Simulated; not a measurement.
# VSi2P4 bilayer (AB) in a perpendicular field

Wanted: the out-of-plane response of the VSi2P4 bilayer (AB). A positive field points along +c.

Program: an electronic-structure code. Level of theory: plane-wave DFT, PBE+U-D4, built-in PAW. Results are calculated unless marked as measured.

### 1. Starting point

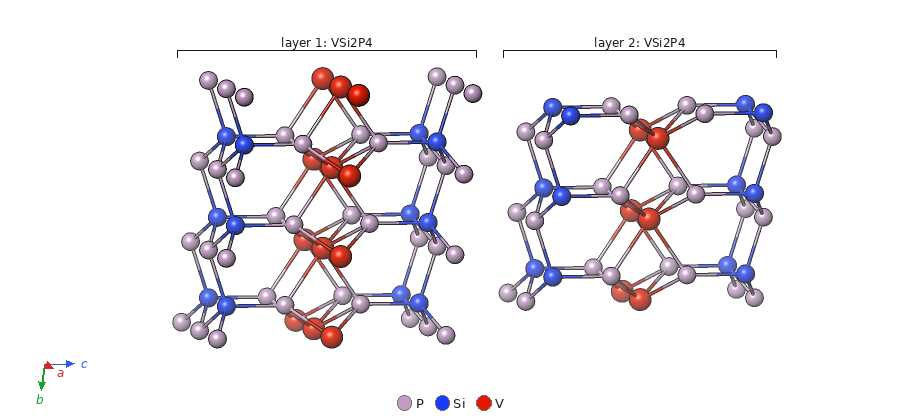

The cell as given, from the side, with the c axis across the page (phosphorus pink, silicon blue, vanadium red). 2×3×1 cells are drawn. Bonds to atoms that aren't drawn are left out. Some periodic images of atoms are drawn too.

The cell holds 14 atoms: 8 P, 4 Si and 2 V. Its edges and angles: a = 3.480 Å, b = 3.480 Å, c = 70.364 Å, α = 90.0°, β = 90.0°, γ = 120.0°. Regions: layer 1: VSi2P4, 7 atoms (4 P, 2 Si and 1 V); layer 2: VSi2P4, 7 atoms (4 P, 2 Si and 1 V). Vacuum lies along c.

### 2. Relaxation

The starting cell is a guess, so the in-plane lattice and the atoms are relaxed first, with the slab cut off from its images along the normal.

The input, input.yaml:

```yaml
crystal:
  lattice:
    - [3.48, 0.0, 0.0]
    - [-1.74, 3.0137684052, 0.0]
    - [0.0, 0.0, 70.3635258334]
  atoms:
    - { symbol: P, position: [0.0, 0.0, 0.3602718838] }
    - { symbol: Si, position: [0.3333333333, 0.6666666667, 0.369430574] }
    - { symbol: P, position: [0.3333333333, 0.6666666667, 0.3994177012] }
    - { symbol: V, position: [0.0, 0.0, 0.418766415], spin: 1.0 }
    - { symbol: P, position: [0.3333333333, 0.6666666667, 0.4381151287] }
    - { symbol: Si, position: [0.3333333333, 0.6666666667, 0.4681022559] }
    - { symbol: P, position: [0.0, 0.0, 0.4772609462] }
    - { symbol: P, position: [0.3333333333, 0.6666666667, 0.5227390538] }
    - { symbol: Si, position: [0.6666666667, 0.3333333333, 0.5318977441] }
    - { symbol: P, position: [0.6666666667, 0.3333333333, 0.5618848713] }
    - { symbol: V, position: [0.3333333333, 0.6666666667, 0.581233585], spin: 1.0 }
    - { symbol: P, position: [0.6666666667, 0.3333333333, 0.6005822988] }
    - { symbol: Si, position: [0.6666666667, 0.3333333333, 0.630569426] }
    - { symbol: P, position: [0.3333333333, 0.6666666667, 0.6397281162] }
  periodic: [true, true, false]
magnetization:
  spin_polarized: true
kpoints:
  mp_grid: { grid: [12, 12, 1] }
hamiltonian:
  xc: pbe
  dispersion: d4
  hubbard: { sites: [{ species: V, l: d, u_eff: 4.0 }] }
scf:
  occupations: { method: fermi_dirac, width: 0.05 }
  convergence: { dr2_threshold: 1.0e-09 }
relax:
  f_tol: 0.004
  max_steps: 90
  cell: {}
output:
  write_potential: true
  write_density: true
  volumetric_format: npy
```

Started as:

```console
$ dft run input.yaml --threads 4 --pin off --max-ram 12288MiB --backend cpu --events-out ev --progress --plain --runs-dir out
```

Numbers of over 12 decimals in the logs are rounded to 6 here.

What it wrote:

```text
Warning: relax.cell: scf.convergence.dr2_threshold = 1e-9 eV is looser than the 1.59104511706e-10 eV advised for a relaxation that steers and ends on the stress (1e-10 eV for each atom of the cell: 14, times the square of relax.cell.stress_2d_tol = 0.05 N/m over 29.7 Å (the atoms' height at the walk's start and 5 Å past either face), 1.686e-2 GPa, over a crystal's default 0.05). What an SCF threshold leaves in a stress goes as its square root, and in the free energy as the threshold itself, and one threshold admits the most on a small cell: [figures from the program's tests cut] Set scf.convergence.dr2_threshold to 1.59104511706e-10 eV or tighter. [rest of the remark cut]
P: projections on atomic orbitals take those of the free atom [Ne] 3s2 3p3, of charge +0.00 (hamiltonian.pseudopotentials.projection_atoms); the dataset's partial waves leave at most 1.0e-7 of an orbital's norm unspanned inside its sphere
Si: projections on atomic orbitals take those of the free atom [Ne] 3s2 3p2, of charge +0.00 (hamiltonian.pseudopotentials.projection_atoms); the dataset's partial waves leave at most 6.1e-8 of an orbital's norm unspanned inside its sphere
V: projections on atomic orbitals take those of the free atom [Ne] 3s2 3p6 3d3 4s2, of charge +0.00 (hamiltonian.pseudopotentials.projection_atoms); the dataset's partial waves leave at most 5.8e-7 of an orbital's norm unspanned inside its sphere
Engine: dft, aarch64-unknown-linux-gnu
Pseudopotentials: kind: paw
Pseudopotential: P, paw, valence charge 5, recommended cutoff 420 eV (normal), P.paw
Pseudopotential: Si, paw, valence charge 4, recommended cutoff 420 eV (normal), Si.paw
Pseudopotential: V, paw, valence charge 13, recommended cutoff 420 eV (normal), V.paw
Functional definition: PBE
  parameter kappa = 0.804
  parameter beta = 0.066725
  exchange = pbe_x(kappa = kappa, mu = beta*pi^2/3)
  correlation = pbe_c(beta = beta)
Crystal: 14 atoms, lattice volume = 737.967 Å³
Basis set: ecut = 420 eV, 14389 PW (Γ), exchange–correlation on 48×48×960 points (8 copies of the dense FFT grid, shifted against one another)
Bands: 56, of which v1, the nominal top of the filled ones, is band 41 counted from 1 (40 counted from 0)
Symmetry: 6 space group operations
Space group: P3m1 (ITA 156), of the structure as read, at distance tolerance 9.0e-5 Å
Magnetic group: BNS 156.49 (UNI 1279), of the structure as read, at distance tolerance 9.0e-5 Å
k-points: 19 of 144 (time reversal used)
Non-local potential: P, projectors of the file, l = 0: 2, l = 1: 2, l = 2: 2
Non-local potential: Si, projectors of the file, l = 0: 2, l = 1: 2, l = 2: 2
Non-local potential: V, projectors of the file, l = 0: 3, l = 1: 2, l = 2: 3, l = 3: 1
PAW form: soft (Blöchl's): semilocal exchange-correlation on the pseudo side does not see the compensation charge
PAW one-centre angular grid: P, 110 points (default); XC on 64 Gauss nodes
PAW one-centre angular grid: Si, 110 points (default); XC on 64 Gauss nodes
PAW one-centre angular grid: V, 590 points (default); XC on 64 Gauss nodes
Initial density: superposition of atomic densities (neutral atoms: chi_scale 0, normalization atom)
Starting moments: Σ|m| = 2 μB on 2 of 14 sites
Initial wavefunctions: pseudopotential atomic-orbital guess
Functional: x = pbe(κ = 0.804, μ = 0.219515), c = pbe(β = 0.066725)
SCF iter   1: F=—  HF=-14412.585397 eV  |F-HF|=—  |Δ(HF+E_count)|=         —  Δρ=1.99e-2 (↑1.73e-2 ↓1.99e-2)  dr2=1.24e1  dr2_m=7.15e-2  M=1.969 μB ∫|m|=2.860 μB  β_m=1.00  ethr=3.10e-3  ⟨swp⟩=14.9  Hψ=16854  notcnv=0  defer=9
preconditioner: auto → none  [metal: Δε(μ)=0.040 eV  Ē_g=8.249 eV  σ=0.050 eV  W_gap=0.19  n_scr=42 (ndim 8)  ℏωp=11.1 eV  f_vac=0.659  D(μ)=0.56/eV (n_scr^D=8)  sad-step TF]
SCF iter   2: F=—  HF=-14411.704311 eV  |F-HF|=—  |Δ(HF+E_count)|=   8.81e-1  Δρ=1.72e-2 (↑1.72e-2 ↓1.12e-2)  dr2=1.39e1  dr2_m=2.89e-1  M=2.396 μB ∫|m|=3.812 μB  β_m=1.00  ethr=3.10e-3  ⟨swp⟩=4.0  Hψ=4957  notcnv=0  defer=212
SCF iter   3: F=—  HF=-14417.211695 eV  |F-HF|=—  |Δ(HF+E_count)|=    5.51e0  Δρ=4.35e-2 (↑4.35e-2 ↓1.68e-2)  dr2=1.65e2  dr2_m=1.56e0  M=0.605 μB ∫|m|=1.680 μB  β_m=0.30  ethr=3.10e-3  ⟨swp⟩=7.8  Hψ=8902  notcnv=0  defer=244
SCF iter   4: F=—  HF=-14436.849573 eV  |F-HF|=—  |Δ(HF+E_count)|=    1.96e1  Δρ=5.90e-2 (↑5.90e-2 ↓4.08e-2)  dr2=8.82e3  dr2_m=9.92e-1  M=1.631 μB ∫|m|=2.061 μB  β_m=0.30  ethr=3.10e-3  ⟨swp⟩=12.6  Hψ=9953  notcnv=0  defer=263
SCF iter   5: F=—  HF=-14472.518789 eV  |F-HF|=—  |Δ(HF+E_count)|=    3.57e1  Δρ=7.83e-2 (↑7.83e-2 ↓7.71e-2)  dr2=2.15e4  dr2_m=1.17e0  M=0.389 μB ∫|m|=0.693 μB  β_m=0.30  ethr=3.10e-3  ⟨swp⟩=22.8  Hψ=23279  notcnv=0  defer=201
SCF iter   6: F=—  HF=-14440.297583 eV  |F-HF|=—  |Δ(HF+E_count)|=    3.22e1  Δρ=3.10e-2 (↑3.10e-2 ↓2.77e-2)  dr2=2.26e3  dr2_m=1.96e-1  M=1.618 μB ∫|m|=2.563 μB  β_m=1.00  ethr=3.10e-3  ⟨swp⟩=14.5  Hψ=17884  notcnv=0  defer=236
SCF iter   7: F=—  HF=-14412.338883 eV  |F-HF|=—  |Δ(HF+E_count)|=    2.80e1  Δρ=1.57e-2 (↑1.57e-2 ↓1.52e-2)  dr2=1.10e1  dr2_m=7.64e-2  M=1.951 μB ∫|m|=2.679 μB  β_m=0.30  ethr=3.10e-3  ⟨swp⟩=11.4  Hψ=12131  notcnv=0  defer=187
SCF iter   8: F=—  HF=-14411.286615 eV  |F-HF|=—  |Δ(HF+E_count)|=    1.05e0  Δρ=1.15e-2 (↑1.15e-2 ↓1.07e-2)  dr2=6.38e0  dr2_m=9.50e-2  M=1.954 μB ∫|m|=2.818 μB  β_m=0.30  ethr=3.10e-3  ⟨swp⟩=7.4  Hψ=5492  notcnv=0  defer=214
SCF iter   9: F=—  HF=-14410.933732 eV  |F-HF|=—  |Δ(HF+E_count)|=   3.53e-1  Δρ=9.61e-3 (↑7.49e-3 ↓9.61e-3)  dr2=3.23e0  dr2_m=4.32e-2  M=2.004 μB ∫|m|=2.976 μB  β_m=1.00  ethr=3.10e-3  ⟨swp⟩=6.2  Hψ=4190  notcnv=0  defer=195
SCF iter  10: F=—  HF=-14410.618458 eV  |F-HF|=—  |Δ(HF+E_count)|=   3.15e-1  Δρ=5.09e-3 (↑5.09e-3 ↓4.17e-3)  dr2=1.23e0  dr2_m=3.60e-2  M=2.028 μB ∫|m|=3.287 μB  β_m=1.00  ethr=3.10e-3  ⟨swp⟩=5.4  Hψ=4380  notcnv=0  defer=197
SCF iter  11: F=—  HF=-14410.607418 eV  |F-HF|=—  |Δ(HF+E_count)|=   1.10e-2  Δρ=2.46e-3 (↑2.46e-3 ↓2.31e-3)  dr2=4.43e-1  dr2_m=8.21e-3  M=2.035 μB ∫|m|=3.449 μB  β_m=1.00  ethr=1.50e-3  ⟨swp⟩=4.7  Hψ=3981  notcnv=0  defer=214
SCF iter  12: F=—  HF=-14410.944389 eV  |F-HF|=—  |Δ(HF+E_count)|=   3.37e-1  Δρ=4.81e-3 (↑4.62e-3 ↓4.81e-3)  dr2=3.74e0  dr2_m=2.14e-3  M=2.162 μB ∫|m|=3.435 μB  β_m=0.30  ethr=5.40e-4  ⟨swp⟩=8.4  Hψ=7000  notcnv=0  defer=249
Mixer restart at iter 12: flushing history
spin-set hold released at iteration 12 (site moments contracting): the magnetisation degrees of freedom join the quasi-Newton model from the next iteration; the mixer history was flushed
[...]
SCF iter  51: F=—  HF=-14414.211794 eV  |F-HF|=—  |Δ(HF+E_count)|=   4.56e-9  Δρ=6.29e-7 (↑6.29e-7 ↓4.65e-7)  dr2=6.54e-9  dr2_m=1.70e-9  M=2.009 μB ∫|m|=3.577 μB  β_m=0.37  ethr=4.38e-12  ⟨swp⟩=2.9  Hψ=3522  notcnv=0  defer=255
SCF iter  52: F=—  HF=-14414.211794 eV  |F-HF|=—  |Δ(HF+E_count)|=   6.31e-9  Δρ=3.46e-7 (↑2.51e-7 ↓3.46e-7)  dr2=4.00e-9  dr2_m=3.70e-10  M=2.009 μB ∫|m|=3.577 μB  β_m=0.36  ethr=4.38e-12  ⟨swp⟩=3.1  Hψ=4055  notcnv=0  defer=255
SCF iter  53: F=—  HF=-14414.211794 eV  |F-HF|=—  |Δ(HF+E_count)|=  3.42e-10  Δρ=4.27e-7 (↑4.27e-7 ↓1.74e-7)  dr2=8.58e-9  dr2_m=4.34e-10  M=2.009 μB ∫|m|=3.577 μB  β_m=0.29  ethr=4.38e-12  ⟨swp⟩=3.0  Hψ=3327  notcnv=0  defer=255
SCF iter  54: F=—  HF=-14414.211794 eV  |F-HF|=—  |Δ(HF+E_count)|=  1.13e-10  Δρ=2.73e-7 (↑2.73e-7 ↓1.66e-7)  dr2=1.42e-9  dr2_m=2.75e-10  M=2.009 μB ∫|m|=3.577 μB  β_m=0.32  ethr=4.38e-12  ⟨swp⟩=2.4  Hψ=2706  notcnv=0  defer=255
iter 55 met the thresholds in force, and the SCF goes on: an eigenvalue changes by 0.23 meV, over its tolerance of 0.06 meV (output.eigenvalues, Limitations)
SCF iter  55: F=-14414.211794 eV  HF=-14414.211794 eV  |F-HF|=8.37e-11  |Δ(HF+E_count)|=  1.27e-10  Δρ=2.17e-7 (↑1.25e-7 ↓2.17e-7)  dr2=7.26e-10  dr2_m=1.57e-10  M=2.009 μB ∫|m|=3.577 μB  β_m=0.36  ethr=1.22e-12  ⟨swp⟩=2.8  Hψ=4136  notcnv=0
SCF iter  56: F=-14414.211794 eV  HF=-14414.211794 eV  |F-HF|=2.21e-9  |Δ(HF+E_count)|=  3.02e-10  Δρ=1.93e-7 (↑1.93e-7 ↓1.41e-7)  dr2=3.04e-9  dr2_m=1.43e-10  M=2.009 μB ∫|m|=3.577 μB  β_m=0.31  ethr=1.00e-12  ⟨swp⟩=2.9  Hψ=3025  notcnv=0  defer=255  recentre
SCF iter  57: F=-14414.211794 eV  HF=-14414.211794 eV  |F-HF|=6.80e-10  |Δ(HF+E_count)|=  3.64e-11  Δρ=1.64e-7 (↑1.64e-7 ↓1.12e-7)  dr2=1.64e-9  dr2_m=9.51e-11  M=2.009 μB ∫|m|=3.577 μB  β_m=0.28  ethr=1.00e-12  ⟨swp⟩=2.7  Hψ=2971  notcnv=0  defer=255
SCF iter  58: F=-14414.211794 eV  HF=-14414.211794 eV  |F-HF|=2.71e-9  |Δ(HF+E_count)|=  4.87e-10  Δρ=1.25e-7 (↑1.25e-7 ↓1.10e-7)  dr2=2.97e-9  dr2_m=4.00e-11  M=2.009 μB ∫|m|=3.577 μB  β_m=0.20  ethr=1.00e-12  ⟨swp⟩=2.7  Hψ=3180  notcnv=0  defer=255
SCF iter  59: F=-14414.211794 eV  HF=-14414.211794 eV  |F-HF|=3.71e-10  |Δ(HF+E_count)|=  5.57e-10  Δρ=9.07e-8 (↑9.07e-8 ↓6.29e-8)  dr2=3.72e-10  dr2_m=2.61e-11  M=2.009 μB ∫|m|=3.577 μB  ethr=1.00e-12  ⟨swp⟩=1.3  Hψ=5109  notcnv=0
SCF 1 converged in 59 iterations: F = -14414.211794 eV  dr2 = 3.72e-10
a single-point calculation of the run's input, under the relaxation's own `scf.mixing.negative_modes` where the relaxation goes by `scf.lower_state_search: light` itself or types `scf.max_iter`, was made at the relaxed geometry, from the atoms, in 59 SCF iterations in all. It converged +0.0 meV from the relaxation's final energy, with moments (-0.01, 0.00, -0.11, 1.15, -0.11, 0.00, -0.01, -0.01, 0.00, -0.11, 1.14, -0.11, 0.00, -0.01 Bohr magnetons, atom by atom), which does not count as lower, and the relaxation's result stands. No further magnetic order was relaxed to its end, and one can end lower (see `relax.adjacent_minimum`).
SCF converged after 18 iterations
Magnetization: 2.0089 μB (42.0045 up, 39.9955 down)
Absolute magnetization: 3.5785 μB (∫|ρ↑−ρ↓|, with the PAW one-centre terms)
Spin contamination: 0.2068 ħ² per cell (⟨S²⟩ above its minimum at these occupations)
Per-site moments (μB) at R_I (Å): [(-0.00887921, 0.930286), (0.00375641, 0.923632), (-0.106846, 0.923632), (1.145762, 0.999519), (-0.105979, 0.922627), (0.00348801, 0.922627), (-0.00948892, 0.930269), (-0.00955853, 0.929796), (0.00353204, 0.923331), (-0.106243, 0.923331), (1.143625, 0.999519), (-0.106246, 0.923624), (0.00375815, 0.923624), (-0.00879251, 0.930284)]
Free energy (F): -14414.211794 eV
Harris-Foulkes:  -14414.211792 eV  (|F-HF|=1.74e-6)
Internal energy: -14414.208375 eV  (E = F + TS)
E sigma→0 (E₀):  -14414.210085 eV
Entropy (-TS):   -0.003418 eV (-0.244 meV/atom)
Fermi energy:    -5.439062 eV
--- Per-component energies (eV) ---
  E_band       = -1499.794673
  E_kinetic    = 1403.252178
  E_local      = -573255.288995  (includes V_loc(G=0)·N_el)
  E_nonlocal   = 283.907115
  E_hartree    = 285771.030822
  E_xc         = -976.655489
  E_vxc        = -1007.649616  (∫ρ·V_xc dr)
  E_hubbard    = 7.343062  (on-site DFT+U / exact-exchange correction)
  E_vhub       = -0.521717  (the Hubbard potential's part of the band-sum identity)
  E_paw        = -8831.759579  (= ΣΔE_a)
  E_vpaw       = -465.560895  (= ΣTr[D̂ρ^β])
  E_aug_tail   = 0.000587  (compensation charges beyond the density's cutoff)
  E_ewald      = 281188.861909
  E_disp       = -4.899986  (pairwise vdW)
  E_smearing   = -0.003418  (= −TS)
  E_closure    = 0.000000  (closes the sum)
  Σ components = -14414.211794   (vs F -14414.211794, Δ=0.00e0)
--- Forces (eV/Å), atoms counted from 1 ---
  atom   1  P     -0.00000000     0.00000000     0.00154283
  atom   2  Si     0.00000000     0.00000000    -0.00154933
  atom   3  P      0.00000000     0.00000000    -0.00246917
  atom   4  V      0.00000000     0.00000000    -0.00060730
  atom   5  P      0.00000000     0.00000000     0.00170793
  atom   6  Si     0.00000000     0.00000000     0.00252223
  atom   7  P     -0.00000000     0.00000000    -0.00144498
  atom   8  P     -0.00000000     0.00000000     0.00030953
  atom   9  Si     0.00000000     0.00000000    -0.00138028
  atom  10  P      0.00000000     0.00000000    -0.00171756
  atom  11  V      0.00000000     0.00000000     0.00036793
  atom  12  P      0.00000000     0.00000000     0.00274011
  atom  13  Si     0.00000000     0.00000000     0.00151617
  atom  14  P      0.00000000     0.00000000    -0.00153971
  max |Σ_I F_I| component: 1.62e-6 eV/Å
--- 2D stress c σ (N/m, compression-positive) ---
       -0.010164       0.000000      -0.000000
        0.000000      -0.010164      -0.000000
       -0.000000      -0.000000      -0.000000
  P = ½ c Tr σ = -0.0102 N/m
--- Band table (eV; the first three rows and the last of 38) ---
  k-point 0 ↑: bands = [... 37 lower, -6.2318, -6.2318, -6.2100, -6.2100, -5.5158, -2.9435, -2.9435, -2.9169, ... 11 higher]
  k-point 1 ↑: bands = [... 37 lower, -6.3538, -6.3425, -6.3299, -6.1713, -5.5740, -3.1837, -3.1408, -3.0080, ... 11 higher]
  k-point 2 ↑: bands = [... 37 lower, -6.6058, -6.5841, -6.5114, -6.2624, -5.8305, -3.6401, -3.5624, -3.5471, ... 11 higher]
  k-point 18 ↓: bands = [... 37 lower, -6.9442, -6.2839, -6.2592, -4.0047, -3.9640, -3.6798, -3.5177, -3.2691, ... 11 higher]
  the weakly bound empty levels are not read free of the cell's end (hubbard_term)
--- Relaxed structure (7 steps of the walk, 7 accepted, 1 SCFs on fresh bases) ---
  F+E_penalty+E_count = -14414.21179367 eV   max|allowed force component| = 2.740e-3 eV/Å   (the final SCF, on the basis selected at the relaxed cell)
  cell:  # Å, volume = 740.9201 Å³
    - [3.486957, 2.574601448557591e-19, 0]
    - [-1.743478, 3.019793, 0]
    - [0, 0, 70.3635258334]
  atoms:
    - { symbol: P, position: [5.1314112272209876e-17, -7.55253754890845e-19, 0.348218] }
    - { symbol: Si, position: [0.333333, 0.666667, 0.362663] }
    - { symbol: P, position: [0.333333, 0.666667, 0.394485] }
    - { symbol: V, position: [4.610863696051631e-17, -7.552537548908417e-19, 0.413669] }
    - { symbol: P, position: [0.333333, 0.666667, 0.432833] }
    - { symbol: Si, position: [0.333333, 0.666667, 0.464620] }
    - { symbol: P, position: [4.094465388624089e-17, -7.552537548908391e-19, 0.479065] }
    - { symbol: P, position: [0.333333, 0.666667, 0.520953] }
    - { symbol: Si, position: [0.666667, 0.333333, 0.535361] }
    - { symbol: P, position: [0.666667, 0.333333, 0.567172] }
    - { symbol: V, position: [0.333333, 0.666667, 0.586345] }
    - { symbol: P, position: [0.666667, 0.333333, 0.605509] }
    - { symbol: Si, position: [0.666667, 0.333333, 0.637331] }
    - { symbol: P, position: [0.333333, 0.666667, 0.651776] }
```

Run time: 43 min. Hardware: 4 threads of Arm Neoverse V1, shared host; peak memory 3 GiB; 2.3 h of CPU time.

(Part 1 of 4 ends here.)

[Logs are printed without paths, hosts, clocks, repeated set-up lines and the standing remarks that a program may print on its own settings, such as how far it seeks lower states.]

[Hosts, paths, dates, database ids (printed as entryN), source tags and the programs' standing remarks are cut or masked in the printed files.]

[Maps of the electrostatic potential energy from the program leave out the sawtooth potential of an applied field or a dipole correction, so their vacuum need not be flat; planar profiles and work functions include it.]
